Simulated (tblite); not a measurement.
**Geometry relaxation, with input and output: C4H8O3SSi (part 1 of 4)**

C4H8O3SSi, computed with GFN2-xTB geometry optimisation, gas phase (tblite 0.8.0).

It belongs to a series of runs on one base structure; here: H on C replaced by OCOCH3.

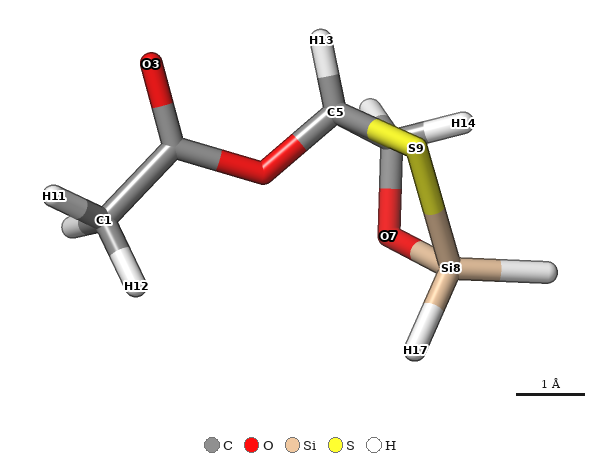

Figure 1. The structure as given in the input (stick view, seen at a tilt; atoms are numbered from 1 in the order of the input).

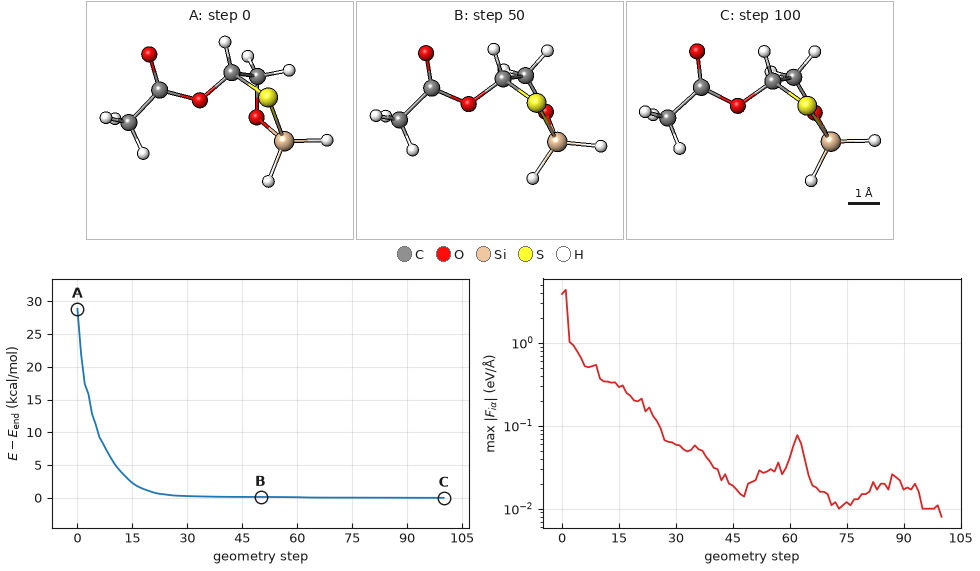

Figure 2. Frames of the relaxation (ball-and-stick view, seen on its broad side) above the curves, on which the letters mark them (steps are counted from 0).

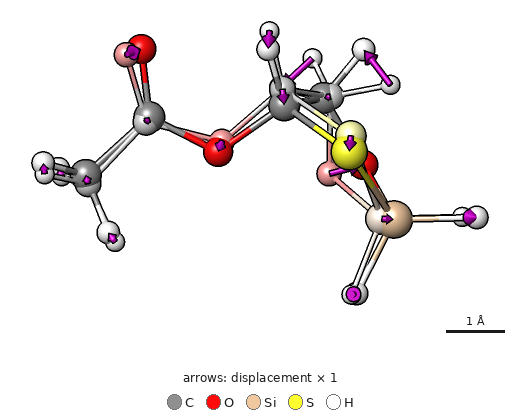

Figure 3. Start (faint) and end (solid) with the displacements as pink arrows, at true length (ball-and-stick view, seen on its broad side). The two geometries are laid on each other by the best rigid fit. The energy falls by 28.9 kcal/mol in 100 geometry steps. The largest force component goes from 3.9 to 0.008 eV/Å. The largest move after the best rigid fit is that of H14, 0.84 Å. By element the largest moves are H 0.84 Å, O 0.62 Å, C 0.29 Å, S 0.29 Å, Si 0.22 Å. Distances before and after: O7–Si8 1.728 → 1.625 Å, C2–O3 1.276 → 1.200 Å, C1–H12 1.127 → 1.085 Å, C2–O4 1.381 → 1.346 Å. Among the angles that change: C6–O7–Si8 103.8° → 119.1°, C6–C5–S9 97.0° → 108.7°, O4–C5–H13 118.8° → 109.4°. (Atoms are counted from 1 in the order of the input.)

These pictures come from the run below.

## Input file
```
{"job": {"kind": "relax", "xc": "GFN2-xTB", "basis": "xTB"}, "charge": 0, "multiplicity": 1}
C      2.858200     0.454400    -0.199900
C      1.857200    -0.427100     0.461700
O      2.218600    -1.466100     1.108300
O      0.528100    -0.064800     0.359000
C     -0.515200    -0.800300     0.945600
C     -1.551200    -1.003000    -0.178700
O     -1.544000     0.166400    -0.948400
Si    -2.218500     1.358300     0.105000
S     -1.484200     0.410800     1.926400
H      3.145000    -0.002800    -1.159400
H      3.729200     0.483500     0.493000
H      2.437000     1.487400    -0.358700
H     -0.273500    -1.689500     1.501800
H     -2.529900    -1.007900     0.363600
H     -1.386500    -1.899100    -0.761900
H     -3.665100     1.340000     0.015200
H     -1.612100     2.671900    -0.084700
```

The first line tells a small driver script what to run in tblite; the rest is the geometry in Å.

Run as:
```bash
OMP_NUM_THREADS=1 python <driver script> task.json out
```

## The program's output
```
step      E/eV     max force
  0    -812.77704    4.684
  1    -813.07565    5.172
  2    -813.27454    1.050
  3    -813.34029    0.954
  4    -813.47350    0.910
  5    -813.54305    0.691
  6    -813.62686    0.566
  7    -813.66973    0.528
  8    -813.71606    0.535
  9    -813.75845    0.579
 10    -813.79887    0.449
 11    -813.83127    0.426
 12    -813.85924    0.394
 13    -813.88386    0.461
 14    -813.90827    0.404
 15    -813.92989    0.320
 16    -813.94612    0.307
 17    -813.95894    0.268
 18    -813.96950    0.286
 19    -813.97837    0.238
 20    -813.98692    0.219
 21    -813.99471    0.239
 22    -814.00029    0.159
 23    -814.00346    0.185
 24    -814.00635    0.135
 25    -814.00937    0.131
 26    -814.01229    0.116
 27    -814.01396    0.079
 28    -814.01505    0.069
 29    -814.01590    0.068
 30    -814.01681    0.068
 31    -814.01759    0.062
 32    -814.01821    0.066
 33    -814.01875    0.054
 34    -814.01930    0.061
 35    -814.01982    0.065
 36    -814.02028    0.053
 37    -814.02071    0.052
 38    -814.02112    0.047
 39    -814.02148    0.038
 40    -814.02173    0.031
 41    -814.02191    0.030
 42    -814.02207    0.027
 43    -814.02222    0.031
 44    -814.02235    0.022
 45    -814.02244    0.020
 46    -814.02250    0.019
 47    -814.02255    0.018
 48    -814.02259    0.017
 49    -814.02264    0.020
 50    -814.02270    0.023
 51    -814.02278    0.030
 52    -814.02287    0.034
 53    -814.02298    0.029
 54    -814.02310    0.034
 55    -814.02326    0.042
 56    -814.02348    0.042
 57    -814.02373    0.048
 58    -814.02398    0.035
 59    -814.02421    0.043
 60    -814.02449    0.063
 61    -814.02494    0.072
 62    -814.02559    0.084
 63    -814.02622    0.068
 64    -814.02657    0.043
 65    -814.02674    0.031
 66    -814.02684    0.025
 67    -814.02694    0.025
 68    -814.02703    0.024
 69    -814.02710    0.017
 70    -814.02715    0.018
 71    -814.02718    0.012
 72    -814.02720    0.012
 73    -814.02722    0.010
 74    -814.02725    0.013
 75    -814.02728    0.014
 76    -814.02731    0.015
 77    -814.02733    0.016
 78    -814.02737    0.017
 79    -814.02741    0.019
 80    -814.02746    0.021
 81    -814.02751    0.017
 82    -814.02756    0.022
 83    -814.02761    0.018
 84    -814.02766    0.021
 85    -814.02770    0.020
 86    -814.02774    0.024
 87    -814.02780    0.034
 88    -814.02788    0.032
 89    -814.02797    0.031
 90    -814.02804    0.019
 91    -814.02809    0.020
 92    -814.02813    0.020
 93    -814.02818    0.021
 94    -814.02827    0.019
 95    -814.02832    0.014
 96    -814.02835    0.014
 97    -814.02838    0.016
 98    -814.02841    0.011
 99    -814.02844    0.012
100    -814.02846    0.010
```

## Trajectory as extended XYZ (Å, eV, eV/Å), 47 of the 101 frames kept, from step=0 to step=100
```
17
Properties=species:S:1:pos:R:3:forces:R:3 step=0 energy=-812.77704
C     2.8582    0.4544   -0.1999   -0.2920   0.9320   0.2150
C     1.8572   -0.4271    0.4617   -0.1160  -3.8660   2.6420
O     2.2186   -1.4661    1.1083   -1.6200   3.6830  -2.3510
O     0.5281   -0.0648    0.3590    2.2470  -0.5300   0.2770
C    -0.5152   -0.8003    0.9456   -0.8560   1.2260  -0.9530
C    -1.5512   -1.0030   -0.1787   -0.5190  -0.0520   0.5170
O    -1.5440    0.1664   -0.9484   -1.2160   1.0990   1.1180
Si   -2.2185    1.3583    0.1050    1.2550  -0.4720  -0.9620
S    -1.4842    0.4108    1.9264    0.2570   0.4890   0.6430
H     3.1450   -0.0028   -1.1594   -0.0390   0.3000   0.3980
H     3.7292    0.4835    0.4930   -0.4910   0.0710  -0.7160
H     2.4370    1.4874   -0.3587    0.4810  -1.0940   0.0590
H    -0.2735   -1.6895    1.5018    0.3820  -0.0690   0.1840
H    -2.5299   -1.0079    0.3636    0.4490  -1.1680  -0.6650
H    -1.3865   -1.8991   -0.7619    0.0990  -0.0080  -0.3980
H    -3.6651    1.3400    0.0152   -0.0540  -0.1580   0.0720
H    -1.6121    2.6719   -0.0847    0.0330  -0.3820  -0.0780
17
Properties=species:S:1:pos:R:3:forces:R:3 step=2 energy=-813.27454
C     2.8485    0.4676   -0.1932   -0.2830  -0.3930   0.1710
C     1.8445   -0.4558    0.4849    0.6180  -0.6500   0.4960
O     2.2001   -1.4398    1.0901   -0.3560   0.2420  -0.2290
O     0.5729   -0.0772    0.3658   -0.1780   0.1110  -0.0440
C    -0.5316   -0.7744    0.9272    0.0810   0.1240   0.1740
C    -1.5611   -1.0042   -0.1701    0.0880   0.0180  -0.1980
O    -1.5740    0.1908   -0.9223   -0.6710   0.1440   0.3220
Si   -2.1912    1.3486    0.0836    0.1370   0.1170  -0.1060
S    -1.4773    0.4237    1.9412    0.2910   0.4400   0.2030
H     3.1431    0.0054   -1.1482   -0.1130   0.2520   0.3610
H     3.7180    0.4862    0.4759   -0.1800   0.1260  -0.3430
H     2.4468    1.4640   -0.3573    0.0130  -0.1290  -0.0160
H    -0.2658   -1.6858    1.5031    0.0390   0.6480  -0.2810
H    -2.5216   -1.0384    0.3485   -0.0900  -1.0200  -0.2330
H    -1.3840   -1.8973   -0.7716    0.1100   0.2760  -0.2770
H    -3.6639    1.3359    0.0174    0.3380  -0.1200   0.1220
H    -1.6105    2.6626   -0.0870    0.1560  -0.1890  -0.1220
17
Properties=species:S:1:pos:R:3:forces:R:3 step=4 energy=-813.47350
C     2.8239    0.4476   -0.1769    0.1130   0.1930   0.0330
C     1.8606   -0.4709    0.5035   -0.5020  -0.2900   0.1820
O     2.1828   -1.4606    1.0961   -0.0260  -0.2480   0.1360
O     0.5800   -0.0742    0.3657   -0.0300   0.1930  -0.0870
C    -0.5337   -0.7469    0.9275   -0.0580   0.3690  -0.1910
C    -1.5597   -1.0017   -0.1761   -0.0750  -0.0480   0.1370
O    -1.6338    0.2012   -0.8972   -0.0490  -0.5590  -0.5300
Si   -2.1771    1.3595    0.0793   -0.3560   0.2820   0.7890
S    -1.4510    0.4638    1.9592    0.1890   0.2440  -0.2240
H     3.1337    0.0246   -1.1208   -0.0400  -0.2210  -0.2860
H     3.7038    0.4975    0.4457    0.2910   0.0640   0.1960
H     2.4485    1.4443   -0.3571   -0.3120   0.0770   0.0580
H    -0.2583   -1.6376    1.4854    0.1030   0.0200   0.1560
H    -2.5246   -1.1334    0.3244    0.0300  -0.5930  -0.0460
H    -1.3711   -1.8743   -0.8006    0.3370   0.2590  -0.2960
H    -3.6363    1.3252    0.0292    0.0350  -0.0070   0.1750
H    -1.5946    2.6476   -0.0992    0.3500   0.2660  -0.2030
17
Properties=species:S:1:pos:R:3:forces:R:3 step=7 energy=-813.66973
C     2.8059    0.4317   -0.1519    0.2610   0.0440  -0.0950
C     1.8436   -0.5085    0.5369   -0.0120   0.2780  -0.2950
O     2.1466   -1.5115    1.1176   -0.2540   0.0980   0.0010
O     0.5868   -0.0519    0.3569   -0.0310  -0.0120  -0.0640
C    -0.5427   -0.6865    0.9125   -0.0360  -0.2760  -0.0520
C    -1.5681   -1.0087   -0.1791    0.0000  -0.0920  -0.1110
O    -1.7391    0.1821   -0.8935   -0.2070   0.0870   0.2010
Si   -2.1727    1.3878    0.1303    0.0350   0.0120  -0.2290
S    -1.3944    0.5445    1.9619    0.0710  -0.0760  -0.1310
H     3.1123    0.0255   -1.1104   -0.1300  -0.2760  -0.1380
H     3.7140    0.5196    0.4280    0.1350  -0.0320   0.2950
H     2.4122    1.4238   -0.3466   -0.3260  -0.0810   0.1950
H    -0.2392   -1.5642    1.4787   -0.0350  -0.0750   0.2490
H    -2.5185   -1.3227    0.2872    0.2620   0.0860   0.0890
H    -1.3084   -1.8132   -0.8698    0.5060   0.1410  -0.0540
H    -3.6101    1.3130    0.0688   -0.3760   0.1910   0.2850
H    -1.5351    2.6512   -0.1395    0.1380  -0.0190  -0.1450
17
Properties=species:S:1:pos:R:3:forces:R:3 step=9 energy=-813.75845
C     2.8213    0.4300   -0.1490   -0.1390  -0.1660  -0.0010
C     1.8318   -0.5108    0.5322    0.3320   0.0630  -0.0600
O     2.1075   -1.5211    1.1243   -0.2360   0.4210  -0.2330
O     0.5842   -0.0403    0.3449   -0.0610  -0.1170  -0.1480
C    -0.5485   -0.6804    0.9008    0.1400  -0.1710   0.1150
C    -1.5705   -1.0200   -0.1885    0.3070   0.0360  -0.1260
O    -1.8010    0.1729   -0.8829   -0.1880   0.1510   0.3460
Si   -2.1758    1.4050    0.1429   -0.1930   0.0740  -0.5410
S    -1.3625    0.5741    1.9480   -0.0220  -0.1670   0.0370
H     3.0919   -0.0006   -1.1211   -0.0560   0.0500   0.2610
H     3.7328    0.5266    0.4483   -0.2750  -0.0740  -0.0990
H     2.3651    1.4094   -0.3246    0.0870  -0.2920   0.1320
H    -0.2335   -1.5396    1.4992   -0.1000   0.0050   0.0430
H    -2.4928   -1.4019    0.2790    0.2170   0.1180   0.0000
H    -1.2332   -1.7715   -0.9071    0.2920   0.0710   0.0490
H    -3.6303    1.3257    0.1135   -0.0250   0.2940   0.3010
H    -1.4935    2.6546   -0.1720   -0.0770  -0.2960  -0.0730
17
Properties=species:S:1:pos:R:3:forces:R:3 step=11 energy=-813.83127
C     2.8270    0.4216   -0.1468   -0.2670  -0.1400   0.0920
C     1.8303   -0.5011    0.5193   -0.0540  -0.1430   0.1410
O     2.0651   -1.5118    1.1214    0.1070   0.0700  -0.0480
O     0.5800   -0.0373    0.3235   -0.0240  -0.0180  -0.1860
C    -0.5446   -0.6827    0.8957    0.1550   0.1810   0.0670
C    -1.5538   -1.0277   -0.2004    0.2380   0.0620   0.0680
O    -1.8610    0.1688   -0.8586   -0.0060  -0.1610  -0.0160
Si   -2.1932    1.4239    0.1270   -0.1920  -0.0110   0.0110
S    -1.3398    0.5872    1.9339   -0.2000  -0.0420  -0.0440
H     3.0723   -0.0222   -1.1175    0.0900   0.1680   0.2160
H     3.7328    0.5265    0.4617   -0.3210  -0.1010  -0.2360
H     2.3299    1.3803   -0.2973    0.2520  -0.0590  -0.0440
H    -0.2348   -1.5239    1.5221   -0.0450  -0.0120  -0.1040
H    -2.4533   -1.4575    0.2719    0.2400   0.0310  -0.1450
H    -1.1485   -1.7312   -0.9352    0.0570   0.0770   0.0830
H    -3.6526    1.3589    0.1728    0.0990   0.3420   0.2340
H    -1.4627    2.6404   -0.2057   -0.1280  -0.2420  -0.0900
17
Properties=species:S:1:pos:R:3:forces:R:3 step=13 energy=-813.88386
C     2.8117    0.4051   -0.1376   -0.0630   0.0650  -0.0100
C     1.8230   -0.5015    0.5183   -0.3080  -0.0970   0.0350
O     2.0406   -1.5092    1.1214    0.2110  -0.3300   0.2440
O     0.5777   -0.0362    0.2964    0.0220   0.0200   0.0220
C    -0.5335   -0.6684    0.8945   -0.0670   0.1930  -0.0720
C    -1.5271   -1.0295   -0.2050   -0.0200   0.0140   0.0700
O    -1.9137    0.1566   -0.8386    0.0700  -0.1970  -0.1850
Si   -2.2146    1.4352    0.1164    0.0070  -0.2150   0.2870
S    -1.3346    0.5995    1.9227   -0.2280   0.0580  -0.0340
H     3.0633   -0.0261   -1.0997    0.1350   0.0030  -0.1370
H     3.7115    0.5204    0.4545    0.0340  -0.1060   0.0580
H     2.3196    1.3553   -0.2808    0.0790   0.2960  -0.1470
H    -0.2371   -1.5073    1.5298    0.0480   0.0100  -0.1280
H    -2.4064   -1.5082    0.2535    0.2020  -0.0440  -0.1220
H    -1.0795   -1.6930   -0.9534   -0.0050   0.0770   0.0910
H    -3.6615    1.4071    0.2348   -0.0350   0.3220   0.1600
H    -1.4464    2.6122   -0.2393   -0.0840  -0.0710  -0.1320
17
Properties=species:S:1:pos:R:3:forces:R:3 step=15 energy=-813.92989
C     2.7908    0.3914   -0.1293    0.1650   0.1360  -0.1250
C     1.8041   -0.5168    0.5249    0.0600  -0.0030  -0.0800
O     2.0257   -1.5224    1.1339    0.0010  -0.1070   0.1380
O     0.5762   -0.0341    0.2740    0.0220  -0.0180   0.2920
C    -0.5288   -0.6417    0.8902   -0.2280  -0.0500  -0.0300
C    -1.5023   -1.0299   -0.2084   -0.1640   0.0070  -0.1050
O    -1.9662    0.1346   -0.8274    0.0030   0.0270  -0.0610
Si   -2.2334    1.4310    0.1216    0.0680  -0.1770   0.0360
S    -1.3429    0.6183    1.9132   -0.0840  -0.0050   0.1120
H     3.0629   -0.0277   -1.0895    0.0510  -0.0690  -0.2140
H     3.6925    0.5074    0.4503    0.1820  -0.0950   0.2460
H     2.3159    1.3503   -0.2756    0.0020   0.2300  -0.1230
H    -0.2354   -1.4844    1.5255    0.0670   0.0740  -0.1020
H    -2.3480   -1.5695    0.2257    0.0020  -0.1330   0.0030
H    -1.0116   -1.6484   -0.9664    0.0110   0.0260   0.0470
H    -3.6697    1.4770    0.3080   -0.0380   0.2350   0.0750
H    -1.4367    2.5768   -0.2827   -0.1210  -0.0740  -0.1100
17
Properties=species:S:1:pos:R:3:forces:R:3 step=17 energy=-813.95894
C     2.7878    0.3903   -0.1318    0.1690   0.0010  -0.0590
C     1.7972   -0.5292    0.5263    0.2480   0.0700  -0.0030
O     2.0171   -1.5324    1.1474   -0.0640   0.2260  -0.1290
O     0.5757   -0.0328    0.2776    0.0190   0.0790   0.2370
C    -0.5384   -0.6278    0.8871   -0.0650  -0.1060   0.0720
C    -1.4952   -1.0296   -0.2166   -0.0970  -0.0250  -0.0840
O    -1.9977    0.1204   -0.8260   -0.0910   0.0960   0.0260
Si   -2.2452    1.4183    0.1274   -0.0740   0.0560  -0.1190
S    -1.3558    0.6272    1.9140    0.0150  -0.1090   0.1350
H     3.0669   -0.0318   -1.0954   -0.0050   0.0210  -0.0290
H     3.6892    0.4915    0.4622    0.0230  -0.0570   0.0970
H     2.3168    1.3608   -0.2806    0.1130  -0.0900  -0.0410
H    -0.2310   -1.4674    1.5163   -0.0040  -0.0140   0.0020
H    -2.3100   -1.6144    0.2080   -0.1480  -0.1460   0.0160
H    -0.9678   -1.6187   -0.9706    0.0030  -0.0190  -0.0430
H    -3.6760    1.5401    0.3605    0.0960   0.1200  -0.0030
H    -1.4407    2.5475   -0.3179   -0.1380  -0.1020  -0.0740
17
Properties=species:S:1:pos:R:3:forces:R:3 step=20 energy=-813.98692
C     2.8048    0.3901   -0.1406   -0.0180  -0.0780   0.0680
C     1.8078   -0.5204    0.5235   -0.1540   0.1510   0.0380
O     2.0158   -1.5213    1.1475    0.1200   0.0040  -0.0670
O     0.5776   -0.0177    0.3083   -0.0260   0.1970  -0.0290
C    -0.5505   -0.6279    0.8922    0.1270   0.0290   0.0080
C    -1.4993   -1.0326   -0.2270    0.0620  -0.0400   0.1100
O    -2.0255    0.1135   -0.8258   -0.0930  -0.1110   0.0760
Si   -2.2642    1.4092    0.1258   -0.0090   0.0250   0.1300
S    -1.3755    0.6145    1.9258   -0.0660  -0.0620  -0.0830
H     3.0758   -0.0323   -1.1069    0.0670   0.0110   0.0510
H     3.6903    0.4687    0.4839    0.0300   0.0080  -0.0840
H     2.3390    1.3629   -0.2930    0.1440  -0.0850   0.0050
H    -0.2299   -1.4663    1.5105   -0.0540  -0.1290   0.0790
H    -2.2957   -1.6534    0.1939   -0.0690  -0.0110  -0.0790
H    -0.9392   -1.6005   -0.9745   -0.0730   0.0020  -0.0930
H    -3.6728    1.6124    0.4015   -0.0060   0.0110  -0.0260
H    -1.4657    2.5132   -0.3571    0.0190   0.0780  -0.1040
17
Properties=species:S:1:pos:R:3:forces:R:3 step=22 energy=-814.00029
C     2.8145    0.3846   -0.1418   -0.0200   0.0370   0.0200
C     1.8077   -0.5038    0.5251   -0.1490   0.0490  -0.0230
O     2.0248   -1.5083    1.1386    0.0250  -0.1190   0.0330
O     0.5767    0.0049    0.3270   -0.0470   0.0320  -0.0140
C    -0.5482   -0.6297    0.8979    0.0040   0.0060  -0.0280
C    -1.4981   -1.0376   -0.2259    0.0620  -0.0040   0.0780
O    -2.0441    0.1038   -0.8180   -0.0670  -0.0660   0.1040
Si   -2.2752    1.4055    0.1298    0.0820  -0.0330   0.0980
S    -1.3939    0.5980    1.9290   -0.0720  -0.0090  -0.0470
H     3.0873   -0.0305   -1.1086    0.0760  -0.0920   0.0300
H     3.6926    0.4552    0.4896    0.1230   0.0040  -0.0540
H     2.3670    1.3582   -0.3012    0.0450   0.1310   0.0000
H    -0.2342   -1.4779    1.5120   -0.0070  -0.0030   0.0060
H    -2.2954   -1.6685    0.1812    0.0240  -0.0080  -0.0200
H    -0.9353   -1.5936   -0.9804   -0.0550   0.0070  -0.0860
H    -3.6698    1.6535    0.4184   -0.0910  -0.0330  -0.0160
H    -1.4834    2.4984   -0.3847    0.0690   0.1000  -0.0810
17
Properties=species:S:1:pos:R:3:forces:R:3 step=24 energy=-814.00635
C     2.8163    0.3828   -0.1396    0.0250   0.0740  -0.0170
C     1.8015   -0.4983    0.5275    0.0670  -0.0460  -0.0220
O     2.0257   -1.5076    1.1348   -0.1030   0.0110  -0.0250
O     0.5742    0.0163    0.3324   -0.0260  -0.0790   0.0270
C    -0.5469   -0.6280    0.8986   -0.0740  -0.0440   0.0130
C    -1.4954   -1.0416   -0.2231   -0.0180  -0.0080  -0.0370
O    -2.0607    0.0952   -0.8066   -0.0510   0.0230   0.0990
Si   -2.2757    1.4059    0.1363    0.0370   0.0360  -0.0610
S    -1.4011    0.5947    1.9283   -0.0280  -0.0200   0.0580
H     3.0940   -0.0344   -1.1055    0.0270  -0.0930   0.0560
H     3.6994    0.4517    0.4870    0.0660  -0.0130  -0.0320
H     2.3787    1.3602   -0.3029    0.0320   0.1310  -0.0020
H    -0.2358   -1.4790    1.5134    0.0220   0.0560  -0.0230
H    -2.2919   -1.6825    0.1725    0.0890  -0.0080   0.0290
H    -0.9344   -1.5862   -0.9897   -0.0460   0.0320  -0.0230
H    -3.6712    1.6659    0.4257   -0.0230  -0.0450  -0.0280
H    -1.4839    2.4971   -0.4010    0.0060  -0.0070  -0.0130
```

The GFN2-xTB geometry optimisation behind this (17 atoms in its input) took 1.5 s of wall time on one thread of Arm Neoverse N1, with a peak memory of 0.18 GiB. The host was shared, so the time is rough.
